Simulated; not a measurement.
# Angle-resolved view of the (110) face of zinc-blende AlAs (30-atom slab), part 2 of 3

Wanted: the bands by layer, the work function or ionisation potential, and valence spectra of the (110) face of zinc-blende AlAs (30-atom slab).

DFT, PBEsol, plane-wave PAW, scalar-relativistic; PAW set soft_1.

So far: The starting structure; Relaxing the atoms.

## Step 2: Relaxing the atoms (continued)

Relaxation path:

```csv
step,energy less that of the first step (eV),largest force component (eV/Å)
1,0.0000,2.4810
2,-0.8449,0.7174
3,-1.0363,0.1172
4,-1.0509,0.0504
5,-1.0522,0.0356
6,-1.0527,0.0045
```

Forces are held to the 4 operations that the run works with; a distortion that breaks them can't arise in this run.

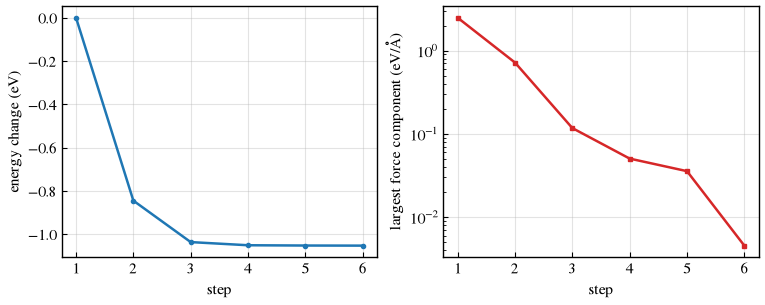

Energy and largest force along the relaxation.

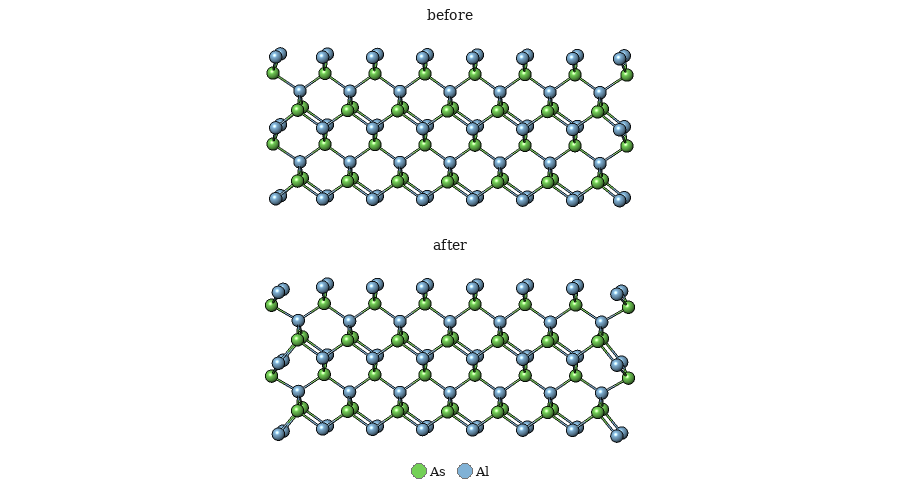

Before and after, at one scale.

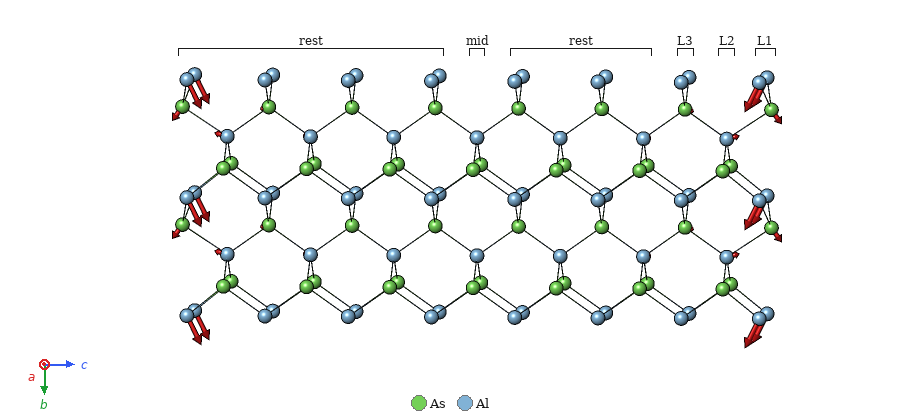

Displacements in the relaxation, exaggerated; the longest in the cell stands for 0.48 Å. 1×2×1 cells are drawn. Some periodic images of atoms are drawn too.

The atoms that moved most (Å):

| atom | dx | dy | dz | length |
| --- | --- | --- | --- | --- |
| Al29 | 0.000 | 0.435 | 0.213 | 0.484 |
| Al2 | 0.000 | 0.435 | -0.213 | 0.484 |
| As1 | 0.000 | 0.171 | 0.122 | 0.210 |
| As30 | 0.000 | 0.171 | -0.122 | 0.210 |
| Al3 | 0.000 | -0.035 | 0.130 | 0.135 |
| Al27 | 0.000 | -0.035 | -0.130 | 0.135 |
| As26 | 0.000 | 0.014 | -0.057 | 0.058 |
| As6 | 0.000 | 0.014 | 0.057 | 0.058 |

The relaxed structure:

```cif
data_structure
_symmetry_space_group_name_H-M 'P 1'
_symmetry_Int_Tables_number 1
_cell_length_a 4.0029
_cell_length_b 5.6610
_cell_length_c 42.3205
_cell_angle_alpha 90.000
_cell_angle_beta 90.000
_cell_angle_gamma 90.000
_cell_volume 959.01
loop_
_atom_site_label
_atom_site_type_symbol
_atom_site_fract_x
_atom_site_fract_y
_atom_site_fract_z
_atom_site_occupancy
As1 As 0.50000 0.28026 0.83747 1
Al2 Al 0.00000 0.07677 0.82011 1
Al3 Al 0.50000 0.49376 0.78684 1
As4 As 0.00000 0.74538 0.78392 1
Al5 Al 0.00000 0.99924 0.73641 1
As6 As 0.50000 0.25255 0.73780 1
Al7 Al 0.50000 0.49864 0.68994 1
As8 As 0.00000 0.74936 0.68920 1
Al9 Al 0.00000 0.00030 0.64194 1
As10 As 0.50000 0.25089 0.64219 1
Al11 Al 0.50000 0.50000 0.59459 1
As12 As 0.00000 0.75000 0.59459 1
Al13 Al 0.00000 0.00000 0.54729 1
As14 As 0.50000 0.25000 0.54729 1
Al15 Al 0.50000 0.50000 0.50000 1
As16 As 0.00000 0.75000 0.50000 1
Al17 Al 0.00000 0.00000 0.45271 1
As18 As 0.50000 0.25000 0.45271 1
Al19 Al 0.50000 0.50000 0.40541 1
As20 As 0.00000 0.75000 0.40541 1
Al21 Al 0.00000 0.00030 0.35806 1
As22 As 0.50000 0.25089 0.35781 1
Al23 Al 0.50000 0.49864 0.31006 1
As24 As 0.00000 0.74936 0.31080 1
Al25 Al 0.00000 0.99924 0.26359 1
As26 As 0.50000 0.25255 0.26220 1
Al27 Al 0.50000 0.49376 0.21316 1
As28 As 0.00000 0.74538 0.21608 1
Al29 Al 0.00000 0.07677 0.17989 1
As30 As 0.50000 0.28026 0.16253 1
```

Numbers from this step:

```
free energy                                                         : -80074.4289 eV
Fermi energy                                                        : 3.172 eV
symmetry operations                                                 : 4
gap on the k-mesh                                                   : 0.8867 eV
ionisation potential, upper face                                    : 5.343 eV
upper vacuum level less the lowest empty level (Kohn–Sham affinity) : 4.456 eV
ionisation potential, lower face                                    : 5.343 eV
```

The relaxation ends 35 meV an atom lower, with a largest force component of 0.0045 eV/Å on the free atoms.

## Step 3: Bands by layer

The main run: bands along the zone's path, each state's share in the top and middle regions, the DOS and the planar potential.

input.yaml

```yaml
crystal:
  lattice:
    - [4.0029314883, 0.0, 0.0]
    - [0.0, 5.661, 0.0]
    - [0.0, 0.0, 42.3205204181]
  atoms:
    - { symbol: As, position: [0.5, 0.280256621, 0.837471893] }
    - { symbol: Al, position: [0.0, 0.076765927, 0.8201122839] }
    - { symbol: Al, position: [0.5, 0.4937644719, 0.7868399083] }
    - { symbol: As, position: [0.0, 0.7453759637, 0.7839228515] }
    - { symbol: Al, position: [0.0, -0.0007642855, 0.7364137519] }
    - { symbol: As, position: [0.5, 0.2525469737, 0.7378018037] }
    - { symbol: Al, position: [0.5, 0.4986388221, 0.6899356626] }
    - { symbol: As, position: [0.0, 0.7493646832, 0.6892032857] }
    - { symbol: Al, position: [0.0, 0.0003043527, 0.6419367111] }
    - { symbol: As, position: [0.5, 0.2508911727, 0.6421892722] }
    - { symbol: Al, position: [0.5, 0.5, 0.594586065] }
    - { symbol: As, position: [0.0, 0.75, 0.594586065] }
    - { symbol: Al, position: [0.0, 0.0, 0.547293032] }
    - { symbol: As, position: [0.5, 0.25, 0.547293032] }
    - { symbol: Al, position: [0.5, 0.5, 0.5] }
    - { symbol: As, position: [0.0, 0.75, 0.5] }
    - { symbol: Al, position: [0.0, 0.0, 0.452706968] }
    - { symbol: As, position: [0.5, 0.25, 0.452706968] }
    - { symbol: Al, position: [0.5, 0.5, 0.405413935] }
    - { symbol: As, position: [0.0, 0.75, 0.405413935] }
    - { symbol: Al, position: [0.0, 0.0003043527, 0.3580632889] }
    - { symbol: As, position: [0.5, 0.2508911727, 0.3578107278] }
    - { symbol: Al, position: [0.5, 0.4986388221, 0.3100643374] }
    - { symbol: As, position: [0.0, 0.7493646832, 0.3107967143] }
    - { symbol: Al, position: [0.0, -0.0007642855, 0.2635862481] }
    - { symbol: As, position: [0.5, 0.2525469737, 0.2621981963] }
    - { symbol: Al, position: [0.5, 0.4937644719, 0.2131600917] }
    - { symbol: As, position: [0.0, 0.7453759637, 0.2160771485] }
    - { symbol: Al, position: [0.0, 0.076765927, 0.1798877161] }
    - { symbol: As, position: [0.5, 0.280256621, 0.162528107] }
kpoints:
  mp_grid: { grid: [8, 6, 1] }
scf:
  occupations: { method: fermi_dirac, width: 0.02 }
  n_extra_bands: 36
hamiltonian:
  xc: pbesol
  pseudopotentials: { kind: paw, paw: { folder: soft_1 }, xc_functional: pbe }
output:
  forces: true
  write_potential: true
  volumetric_format: []
  dos:
    projected:
      site_lists:
        layer_1: [1, 0]
        layer_2: [2, 3]
        layer_3: [4, 5]
        middle: [14, 15]
        other_layers: [6, 7, 8, 9, 10, 11, 12, 13, 16, 17, 18, 19, 20, 21, 22, 23, 24, 25, 26, 27, 28, 29]
    de: 0.05
    e_range: [-30, 12]
    method: { smearing: { sigma: 0.12, scheme: gaussian } }
  eigenstates:
    kpoints:
      - [0.5, 0.0, 0.0]
      - [0.45, 0.0, 0.0]
      - [0.4, 0.0, 0.0]
      - [0.35, 0.0, 0.0]
      - [0.3, 0.0, 0.0]
      - [0.25, 0.0, 0.0]
      # [... 28 more points ...]
      - [0.5, 0.125, 0.0]
      - [0.5, 0.0625, 0.0]
    e_range: [-8.0, 6.0]
    unfold:
      supercell_matrix: [[1, 0, 0], [0, 1, 0], [0, 0, 1]]
      layers:
        axis: 3
        edges: [0.068012, 0.239137, 0.423388, 0.576612, 0.76086, 0.931986]
```

On the command line:

```console
> dft run input.yaml --threads 4 --pin off --max-ram 11264MiB --backend cpu --events-out ev --progress --plain --runs-dir out
```

Numbers of over 12 decimals in the logs are rounded to 6 here.

The log of the run:

```text
[...]
Crystal: 30 atoms, lattice volume = 959.008 Å³
Basis set: ecut = 420 eV, 18875 PW (Γ), exchange–correlation on 54×80×576 points (8 copies of the dense FFT grid, shifted against one another)
Bands: 171, of which v1, the nominal top of the filled ones, is band 135 counted from 1 (134 counted from 0)
Symmetry: 4 space group operations
[...]
k-points: 20 of 48 (time reversal used)
[...]
SCF iter   1: F=—  HF=-80078.933985 eV  |F-HF|=—  |Δ(HF+E_count)|=         —  Δρ=3.27e-2  dr2=1.47e1  ethr=3.10e-3  ⟨swp⟩=6.7  Hψ=13997  notcnv=0  defer=100
[...]
SCF iter  11: F=-80074.460811 eV  HF=-80074.460811 eV  |F-HF|=4.77e-8  |Δ(HF+E_count)|=   2.65e-7  Δρ=1.63e-6  dr2=6.39e-8  ethr=3.70e-11  ⟨swp⟩=20.6  Hψ=28861  notcnv=0
SCF 1 converged in 11 iterations: F = -80074.460811 eV  dr2 = 6.39e-8
[...]
NSCF: frozen V_eff on 36 k-points
[...]
SCF converged after 11 iterations
Free energy (F): -80074.460811 eV
[...]
Internal energy: -80074.460811 eV  (E = F + TS)
E sigma→0 (E₀):  -80074.460811 eV
Fermi energy:    3.170981 eV
[...]
--- Forces (eV/Å), atoms counted from 1 ---
  atom   1  As     0.00000000     0.00064729     0.00332508
  atom   2  Al     0.00000000    -0.00095983    -0.00187012
  atom   3  Al     0.00000000    -0.00317956     0.00319268
  atom   4  As     0.00000000     0.00491778    -0.00087055
  atom   5  Al     0.00000000     0.00119190     0.00415011
  atom   6  As     0.00000000     0.00230322    -0.00494177
  atom   7  Al     0.00000000    -0.00426863     0.00100245
  atom   8  As     0.00000000     0.00028365    -0.00316215
  atom   9  Al     0.00000000     0.00009388     0.00078140
  atom  10  As    -0.00000000     0.00264975    -0.00076988
  atom  11  Al    -0.00000000    -0.01032456     0.05060505
  atom  12  As     0.00000000     0.01197646     0.01202688
  atom  13  Al    -0.00000000    -0.00389992     0.00356998
  atom  14  As    -0.00000000    -0.00504798     0.00534853
  atom  15  Al     0.00000000     0.00725785     0.00000000
  atom  16  As     0.00000000    -0.00001025    -0.00000000
  atom  17  Al    -0.00000000    -0.00389992    -0.00356998
  atom  18  As    -0.00000000    -0.00504798    -0.00534853
  atom  19  Al    -0.00000000    -0.01032456    -0.05060505
  atom  20  As     0.00000000     0.01197646    -0.01202688
  atom  21  Al     0.00000000     0.00009388    -0.00078140
  atom  22  As    -0.00000000     0.00264975     0.00076988
  atom  23  Al     0.00000000    -0.00426863    -0.00100245
  atom  24  As     0.00000000     0.00028365     0.00316215
  atom  25  Al     0.00000000     0.00119190    -0.00415011
  atom  26  As     0.00000000     0.00230322     0.00494177
  atom  27  Al     0.00000000    -0.00317956    -0.00319268
  atom  28  As     0.00000000     0.00491778     0.00087055
  atom  29  Al     0.00000000    -0.00095983     0.00187012
  atom  30  As     0.00000000     0.00064729    -0.00332508
  max |Σ_I F_I| component: 1.45e-5 eV/Å
--- Band table (eV; the first three rows and the last of 20) ---
  k-point 0: bands = [... 131 lower, 2.6554, 2.6608, 2.7168, 2.7253, 4.1175, 4.2823, 4.4627, 4.6638, ... 32 higher]
  k-point 1: bands = [... 131 lower, 2.4991, 2.5002, 2.5249, 2.5326, 4.2628, 4.4174, 4.6130, 4.8563, ... 32 higher]
  k-point 2: bands = [... 131 lower, 2.1097, 2.1112, 2.2922, 2.2978, 4.6265, 4.7206, 4.9258, 5.0257, ... 32 higher]
  k-point 19: bands = [... 131 lower, 1.8520, 1.8852, 2.1800, 2.2100, 4.5213, 4.6105, 4.9635, 5.2621, ... 32 higher]
```

The job ended after 9.5 min (4 threads of Arm Neoverse V1, shared host; peak memory 6.4 GiB).

The column dr2 measures how far the density is from self-consistency, as an energy; F and HF (Harris–Foulkes) agree once it is small.

Numbers from this step:

- free energy: -80074.4608 eV
- Fermi energy: 3.171 eV
- gap on the k-mesh: 0.8879 eV
- zero of energy: valence-band maximum
- share of occupied states in no projected shell: 0.0069 of the occupied states in the window
- ionisation potential, upper face: 5.346 eV
- upper vacuum level less the lowest empty level (Kohn–Sham affinity): 4.458 eV
- ionisation potential, lower face: 5.346 eV

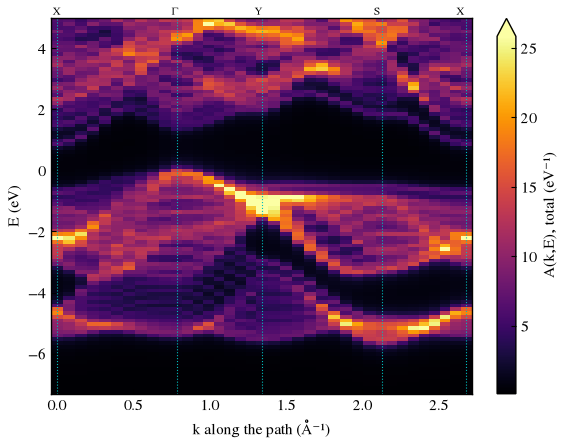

A(k,E), total over k along the path and E. Zero: valence-band maximum.

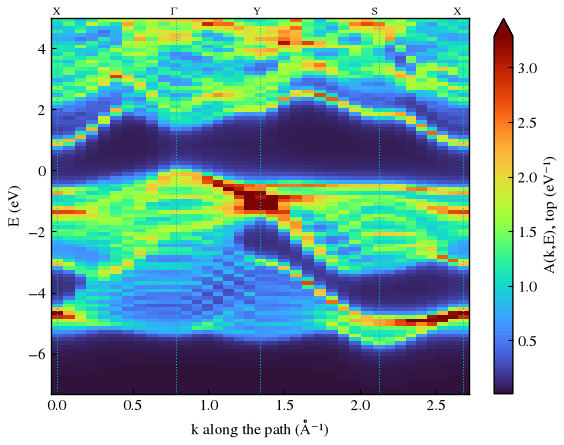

A(k,E), top over k along the path and E. Zero: valence-band maximum.

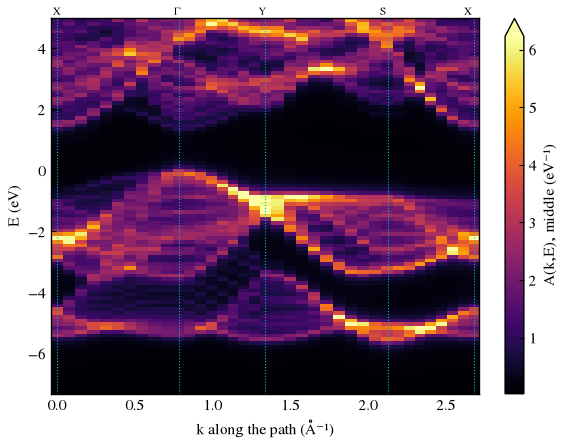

A(k,E), middle over k along the path and E. Zero: valence-band maximum.

Peaks of A(k,E) at the labelled points: for each region the eleven nearest the zero at most, each over 6 % of that point's highest, and the highest may be left out; weight and spread sum the levels within three half widths or 0.3 eV, so near peaks share levels. Peaks of the spectral function, the first 40 of 132 rows:

| point | weight on | E (eV) | A (1/eV) | weight near the peak | rms spread of levels (eV) |
| --- | --- | --- | --- | --- | --- |
| X | total | -2.71 | 13.49 | 7 | 0.139 |
| X | total | -2.19 | 26.63 | 13 | 0.144 |
| X | total | -1.63 | 8.796 | 5 | 0.199 |
| X | total | -1.33 | 9.857 | 5 | 0.145 |
| X | total | -0.71 | 7.247 | 3 | 0.147 |
| X | total | 0.91 | 6.821 | 2 | 0.008 |
| X | total | 1.55 | 6.029 | 3 | 0.145 |
| X | total | 1.81 | 5.249 | 3 | 0.212 |
| X | total | 2.29 | 13.03 | 5 | 0.09 |
| X | total | 2.67 | 10.75 | 4 | 0.066 |
| X | total | 2.75 | 10.63 | 4 | 0.066 |
| X | top | -3.03 | 2.532 | 0.808 | 0.055 |
| X | top | -2.09 | 1.336 | 0.69 | 0.136 |
| X | top | -1.95 | 1.435 | 0.789 | 0.176 |
| X | top | -1.35 | 2.769 | 1.324 | 0.124 |
| X | top | -0.71 | 2.496 | 0.844 | 0.094 |
| X | top | 0.91 | 2.353 | 0.732 | 0.008 |
| X | top | 1.57 | 0.337 | 0.116 | 0.135 |
| X | top | 1.83 | 0.365 | 0.183 | 0.217 |
| X | top | 2.31 | 1.478 | 0.538 | 0.086 |
| X | top | 2.67 | 1.586 | 0.567 | 0.064 |
| X | top | 3.13 | 1.37 | 0.521 | 0.105 |
| X | middle | -2.83 | 4.306 | 1.875 | 0.125 |
| X | middle | -2.21 | 8.212 | 3.177 | 0.105 |
| X | middle | -1.63 | 1.612 | 0.68 | 0.172 |
| X | middle | -1.17 | 1.767 | 0.865 | 0.139 |
| X | middle | 1.51 | 2.462 | 0.94 | 0.055 |
| X | middle | 2.29 | 2.695 | 0.96 | 0.08 |
| X | middle | 2.77 | 2.556 | 0.966 | 0.065 |
| X | middle | 3.15 | 1.771 | 0.561 | 0.098 |
| X | middle | 3.49 | 2.649 | 1.282 | 0.115 |
| X | middle | 3.97 | 1.485 | 0.717 | 0.156 |
| X | middle | 4.19 | 1.526 | 0.765 | 0.149 |
| Γ | total | -1.99 | 12.35 | 8 | 0.17 |
| Γ | total | -1.59 | 7.28 | 6 | 0.206 |
| Γ | total | -1.35 | 11.79 | 5 | 0.157 |
| Γ | total | -1.09 | 6.822 | 6 | 0.226 |
| Γ | total | -0.83 | 11.3 | 5 | 0.151 |
| Γ | total | -0.61 | 8.274 | 7 | 0.206 |
| Γ | total | -0.07 | 16.98 | 8 | 0.109 |

The DOS has structure finer than the step of the table below, so its rows give means over 1 eV, whole bins alone (the curve runs from -13.6 to 4.67 eV). Peaks (eV: height): total -10.0: 29.1, -5.1: 34.7, -2.0: 25.7, -1.5: 27.8; As 4p -5.1: 18.8, -2.0: 16.5, -1.4: 19.0, 3.5: 5.13; Al 3p -10.0: 7.19, -5.1: 2.71, -2.1: 7.77, 3.0: 8.34; As 4s -10.0: 20.5, 3.0: 2.51; Al 3s -10.4: 2.24, -5.1: 12.2, 3.1: 5.64.

Table of DOS by E, zero at the valence-band maximum; means over each step; values in states/eV/cell:

```
E (eV)  total    As 4p   Al 3p    As 4s    Al 3s
   -13      0        0       0        0        0
   -12   1.11   0.0188   0.117    0.635    0.331
   -11   10.4    0.258    2.15     6.27     1.65
   -10   18.4    0.229    4.41     12.6     1.04
    -9  0.144  0.00168  0.0350    0.104  0.00358
    -8      0        0       0        0        0
    -7      0        0       0        0        0
    -6  0.481    0.255  0.0832  0.00661    0.134
    -5   19.3     10.3    1.80    0.681     6.33
    -4   6.57     3.56   0.774    0.615     1.57
    -3   15.4     9.21    4.45    0.511     1.11
    -2   22.4     14.5    6.59    0.339    0.814
    -1   21.7     16.0    4.88    0.256    0.359
     0   4.20     3.53   0.528   0.0466   0.0246
     1  0.784   0.0899   0.525   0.0837   0.0249
     2   7.31     1.02    3.71    0.787     1.07
     3   20.7     4.01    7.23     2.11     4.69
     4   18.3     3.72    7.24     1.19     2.94
```

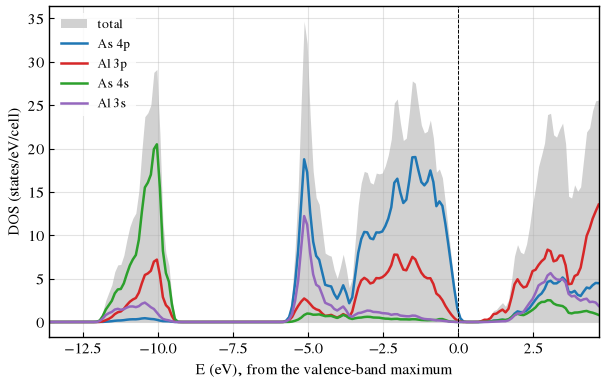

DOS, plotted against E.

Sums over each group's atoms; a table of it gives point samples, which can step over narrow peaks. DOS of the group against E, zero at the valence-band maximum; 7 of 20 lines; values in states/eV:

```
E (eV)  other layers: As 4p  other layers: Al 3p  other layers: As 4s  other layers: Al 3s  middle: As 4p  layer 2: As 4p  layer 3: As 4p
   -13                    0                    0                    0                    0              0               0               0
   -12               8.4e-4              0.00506               0.0760               0.0465         1.1e-4          4.7e-5          5.5e-5
   -11                0.205                 1.56                 4.42                 1.27         0.0207          0.0137          0.0218
   -10                0.146                 4.75                 13.5                0.622        0.00971          0.0232          0.0102
    -9                    0                    0                    0                    0              0               0               0
    -8                    0                    0                    0                    0              0               0               0
    -7                    0                    0                    0                    0              0               0               0
    -6               2.2e-4               8.9e-5                    0               1.1e-4         5.8e-6          3.6e-5          5.6e-5
    -5                 11.3                 1.68                0.671                 7.26           1.04            1.17            1.14
    -4                 2.13                0.407                0.401                0.955          0.162           0.379           0.159
    -3                 7.42                 3.52                0.415                0.908          0.717           0.709           0.715
    -2                 11.8                 5.49                0.241                0.606           1.12           0.924            1.15
    -1                 12.2                 3.71                0.136                0.222           1.16           0.918           0.967
     0                 1.04                0.115              0.00302              0.00242         0.0986          0.0878           0.102
     1               0.0296                0.180               0.0312              0.00657         2.9e-4         0.00339         0.00208
     2                0.713                 3.03                0.676                0.622         0.0460           0.102          0.0491
     3                 3.22                 6.16                 1.88                 3.93          0.289           0.279           0.277
     4                 2.26                 4.10                0.821                 1.92          0.193           0.167           0.204
```

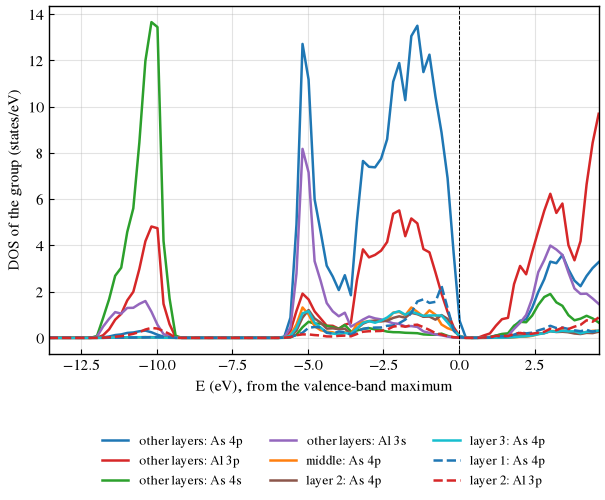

DOS of the group, plotted against E.

This run's widths, added to any smearing of the DOS itself: Gaussian 0.3 eV, Lorentzian 0.2 eV plus 0.05 an eV of depth. Intensity against binding energy, zero at the valence-band maximum; values in % of the maximum within 13 eV:

```csv
binding energy (eV),21.2 eV,100 eV,250 eV,1486.7 eV,5950 eV
-1,2.46,2.28,2.65,2.51,1.26
0,21.0,15.0,19.4,19.0,8.75
1,96.5,78.0,93.5,87.8,40.0
2,82.7,75.8,86.6,81.6,38.4
3,54.6,57.7,63.2,58.7,29.3
4,28.7,39.0,40.5,36.7,20.0
5,57.3,72.6,79.9,75.0,38.7
6,7.34,10.1,10.9,10.5,5.87
7,2.01,4.49,4.48,4.44,3.25
8,1.13,5.89,5.42,5.54,4.91
9,1.15,18.8,16.1,16.3,15.6
10,3.56,96.8,86.4,92.6,92.1
11,2.60,55.0,51.8,57.2,56.4
12,-,13.7,13.1,14.6,14.2
13,-,4.07,3.84,4.19,4.03
```

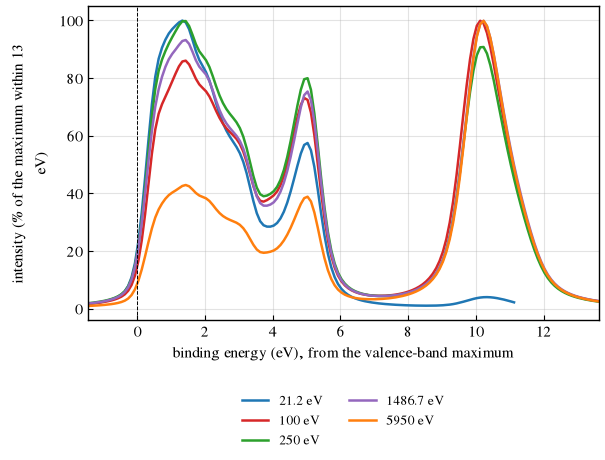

Intensity, plotted against binding energy.

(Part 2 of 3 ends here.)

[Logs are printed without paths, hosts, clocks, repeated set-up lines and the standing remarks that a program may print on its own settings, such as how far it seeks lower states.]

[Hosts, paths, dates, database ids (printed as entryN), source tags and the programs' standing remarks are cut or masked in the printed files.]

[Maps of the electrostatic potential energy from the program leave out the sawtooth potential of an applied field or a dipole correction, so their vacuum need not be flat; work functions include it.]
